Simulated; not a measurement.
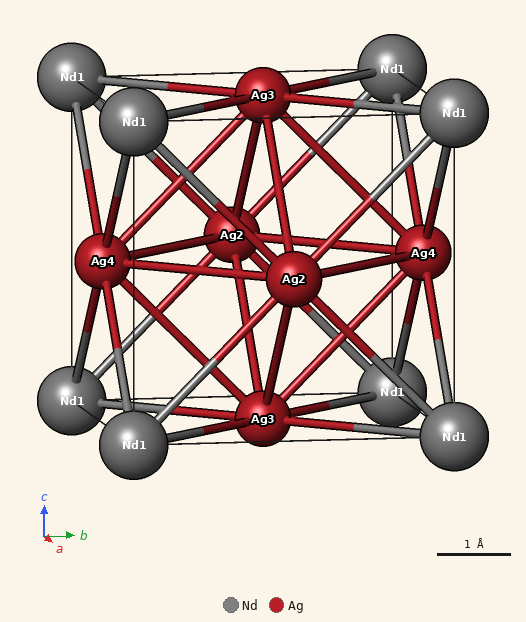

The structure as given in the input (ball-and-stick view of the cell of the calculation, seen slightly off an axis; atoms are numbered from 1 in the order of the input). An atom can appear more than once, as a periodic image. Near neighbours in the periodic cell (some may lie outside the picture): Nd has 12 Ag at 3.19 Å; Ag has 8 Ag at 3.19 Å and 4 Nd at 3.19 Å.

## Single-point calculation, with input and output: NdAg3

The run: single-point calculation of NdAg3 (Pm-3m, 4 atoms in the cell). Method and program: DFT, PBE, paw_fr, spin-orbit coupling, Ueff = 6 eV on Nd f.

The structure was built on a prototype by a generator; it need not be a known phase. The run did not end well. Figures and captions count atoms from 1; the log counts them from 0 in places.

Log
```
Warning: output.stress: scf.convergence.dr2_threshold = 1e-7 eV (the SCF's general default) is looser than the 4e-10 eV advised for a printed stress (1e-10 eV for each atom of the cell: 4). What an SCF threshold leaves in a stress goes as its square root, and in the free energy as the threshold itself, and one threshold admits the most on a small cell: of the crystals measured, under no hybrid functional and no lock of the moments, on runs that ended without the residual-converged pass, on stresses that held no estimate of that error, the worst erred by over 100 MPa in a component at 1e-7 eV an atom and by under 5 at 1e-10. Set scf.convergence.dr2_threshold to 4e-10 eV or tighter. The threshold is an SCF's pass mark: one that does not reach it within its budget of iterations ends unconverged, or closes short of it on a stop that the run arms, and scf.convergence.dr2_threshold's page says what that costs each kind of run
Nd: projections on atomic orbitals take those of the free atom [Kr 4d10] 4f4 5s2 5p6 5d0 6s2, of charge +0.00 (hamiltonian.pseudopotentials.projection_atoms); the dataset's partial waves leave at most 1.0e-3 of an orbital's norm unspanned inside its sphere
Ag: projections on atomic orbitals take those of the free atom [Ar 3d10] 4s2 4p6 4d10 5s1, of charge +0.00 (hamiltonian.pseudopotentials.projection_atoms); the dataset's partial waves leave at most 9.1e-8 of an orbital's norm unspanned inside its sphere
band count auto-derived: 88, from the close of a first SCF at 86 (N_el = 71.0; filled up to band 71; 86 by the electrons, moments and atoms)
Engine: dft, aarch64-unknown-linux-gnu
Pseudopotentials: kind: paw_fr
Pseudopotential: Nd, paw_fr, valence charge 14, recommended cutoff 420 eV (normal), Nd.paw#standard-fr
Pseudopotential: Ag, paw_fr, valence charge 19, recommended cutoff 420 eV (normal), Ag.paw#standard-fr
Functional definition: PBE
  parameter kappa = 0.804
  parameter beta = 0.06672455060314922
  exchange = pbe_x(kappa = kappa, mu = beta*pi^2/3)
  correlation = pbe_c(beta = beta)
davidson cushion auto → off  (block headroom 17 ≥ Hubbard manifold empty extent 11; pin scf.eigensolver.cushion to override)
Crystal: 4 atoms, lattice volume = 91.996 Å³
Basis set: ecut = 420 eV, 1791 PW (Γ), exchange–correlation on 64×64×64 points (8 copies of the dense FFT grid, shifted against one another)
Bands: 86, of which v1, the nominal top of the filled ones, is band 71 counted from 1 (70 counted from 0)
Symmetry: 8 space group operations + 8 with time reversal
Magnetic group: BNS 123.345 (UNI 1005), of the structure as read, at distance tolerance 4.5e-5 Å
k-points: 40 of 216 (time reversal used)
Projection manifold: j_resolved (fully-relativistic pseudo-atomic orbitals)
Non-local potential: Nd, projectors of the file, l = 0: 3, l = 1: 4, l = 2: 4, l = 3: 6
Non-local potential: Ag, projectors of the file, l = 0: 3, l = 1: 4, l = 2: 4, l = 3: 2
PAW form: soft (Blöchl's): semilocal exchange-correlation on the pseudo side does not see the compensation charge
PAW one-centre angular grid: Nd, 590 points (default); XC on 64 Gauss nodes
PAW one-centre angular grid: Ag, 590 points (default); XC on 96 Gauss nodes
Initial density: superposition of atomic densities (chi_scale 0.1, normalization cell, long waves kept (reshape's long-wave potential 0.00 eV rms))
Starting moments: Σ|m| = 3 μB on 1 of 4 sites
Initial wavefunctions: pseudopotential atomic-orbital guess
Functional: x = pbe(κ = 0.804, μ = 0.2195149727645171), c = pbe(β = 0.06672455060314922)
SCF iter   1: F=—  HF=-30124.377710 eV  |F-HF|=—  |Δ(HF+E_count)|=         —  Δρ=4.95e-1  dr2=2.11e2  dr2_m=5.16e1  ethr=1.00e-1  |M|=7.24e0 ∫|m|=7.51e0 μB  |m|>n=0.0e0 m-floor=0.0e0 τ_xc=0.0e0 mc-row=0.0e0  β_m=1.00  ⟨swp⟩=3.3  Hψ=10974  notcnv=0
preconditioner: auto → Kerker (q_TF=auto, 2.613 Å⁻¹)  [metal: Δε(μ)=0.002 eV  Ē_g=5.610 eV  σ=0.050 eV  W_gap=0.02  n_scr=26 (ndim 8)  ℏωp=26.0 eV  f_vac=0.000  D(μ)=11.98/eV (n_scr^D=178)]
spin=Noncollinear: Kerker preconditioning applied to the charge; magnetization (m_x, m_y, m_z) channels mix plain (no charge-response kernel on spin).
SCF iter   2: F=—  HF=-30124.189051 eV  |F-HF|=—  |Δ(HF+E_count)|=   1.89e-1  Δρ=3.38e-1  dr2=1.05e2  dr2_m=2.41e1  ethr=1.00e-1  |M|=8.94e-1 ∫|m|=9.14e-1 μB  |m|>n=0.0e0 m-floor=0.0e0 τ_xc=6.8e-4 mc-row=0.0e0  β_m=0.30  ⟨swp⟩=6.2  Hψ=9286  notcnv=0  defer=3
SCF iter   3: F=—  HF=-30111.483880 eV  |F-HF|=—  |Δ(HF+E_count)|=    1.27e1  Δρ=2.24e-1  dr2=4.68e1  dr2_m=6.20e0  ethr=1.00e-1  |M|=1.72e0 ∫|m|=1.74e0 μB  |m|>n=0.0e0 m-floor=0.0e0 τ_xc=6.3e-4 mc-row=0.0e0  β_m=0.30  ⟨swp⟩=4.1  Hψ=7383  notcnv=0  defer=1
SCF iter   4: F=—  HF=-30200.455245 eV  |F-HF|=—  |Δ(HF+E_count)|=    8.90e1  Δρ=1.12e0  dr2=1.45e3  dr2_m=5.89e0  ethr=6.60e-2  |M|=2.00e-1 ∫|m|=3.42e-1 μB  |m|>n=0.0e0 m-floor=0.0e0 τ_xc=6.8e-4 mc-row=0.0e0  β_m=0.30  ⟨swp⟩=5.0  Hψ=10359  notcnv=0
SCF iter   5: F=—  HF=-30111.363159 eV  |F-HF|=—  |Δ(HF+E_count)|=    8.91e1  Δρ=2.23e-1  dr2=5.16e1  dr2_m=2.87e-1  ethr=6.60e-2  |M|=1.33e0 ∫|m|=1.34e0 μB  |m|>n=0.0e0 m-floor=0.0e0 τ_xc=3.5e-4 mc-row=0.0e0  β_m=0.30  ⟨swp⟩=6.0  Hψ=9396  notcnv=0
SCF iter   6: F=—  HF=-30180.568914 eV  |F-HF|=—  |Δ(HF+E_count)|=    6.92e1  Δρ=1.09e0  dr2=1.37e3  dr2_m=9.87e-1  ethr=6.60e-2  |M|=1.13e-1 ∫|m|=2.03e-1 μB  |m|>n=0.0e0 m-floor=0.0e0 τ_xc=5.8e-4 mc-row=0.0e0  β_m=0.30  ⟨swp⟩=5.1  Hψ=9599  notcnv=0
SCF iter   7: F=—  HF=-30110.481608 eV  |F-HF|=—  |Δ(HF+E_count)|=    7.01e1  Δρ=2.65e-1  dr2=7.46e1  dr2_m=7.62e-2  ethr=6.60e-2  |M|=7.32e-1 ∫|m|=7.36e-1 μB  |m|>n=0.0e0 m-floor=0.0e0 τ_xc=5.2e-4 mc-row=0.0e0  β_m=0.30  ⟨swp⟩=5.9  Hψ=9308  notcnv=0
```

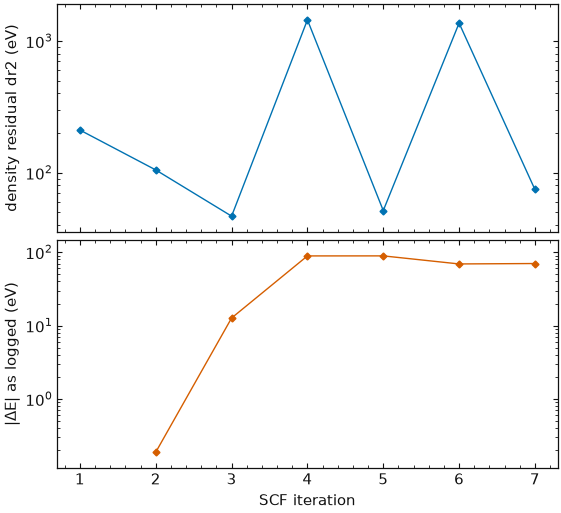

Convergence of the self-consistent field: density residual dr2 and size of the energy change against the SCF iteration. The run ended after 7 iterations.

```
Error: SIGTERM received: cancelled by the caller after 7 completed SCF iterations
```

The run was set up as follows.

Input file
```yaml
crystal:
  lattice:
    - [4.5142881715, 0.0, 0.0]
    - [0.0, 4.5142881715, 0.0]
    - [0.0, 0.0, 4.5142881715]
  atoms:
    - { symbol: Nd, position: [0.0, 0.0, 0.0], spin: 3.0, spin_axis: [0, 0, 1] }
    - { symbol: Ag, position: [0.0, 0.5, 0.5] }
    - { symbol: Ag, position: [0.5, 0.5, 0.0] }
    - { symbol: Ag, position: [0.5, 0.0, 0.5] }
basis:
  ecutwfc: 420
  ecutrho_ratio: 4
kpoints:
  mp_grid: { grid: [6, 6, 6] }
hamiltonian:
  xc: pbe
  hubbard: { sites: [{ species: Nd, l: f, u_eff: 6.0 }] }
  pseudopotentials: { kind: paw_fr }
scf:
  occupations: { method: gaussian, width: 0.05 }
  algorithm: direct_min
output:
  forces: true
  stress: true
magnetization:
  noncollinear: true
  spin_orbit: true
```

Run as:
```bash
dft run input.yaml --threads 2 --pin off --max-ram 2662MiB --backend cpu --events-out ev --progress --plain --runs-dir out
```

What the run reported

```csv
quantity,value
outcome,stopped at the time limit
space group (tolerance 0.01 Å),Pm-3m (221)
hardware,"2 threads of Arm Neoverse V2, 24 GiB of memory available, shared host"
wall time,61 s (CPU time 2 min)
peak memory,1.1 GiB
```

Diagnosis

Settings chosen away from the usual ones: hamiltonian.pseudopotentials = {"kind": "paw_fr"}, magnetization = {"noncollinear": true, "spin_orbit": true}, scf.algorithm = "direct_min". The run was cut off by its time limit, so the output is incomplete. Warnings of the run: the SCF threshold is looser than advised for the printed stress; cancelled by the caller after 7 completed SCF iterations.
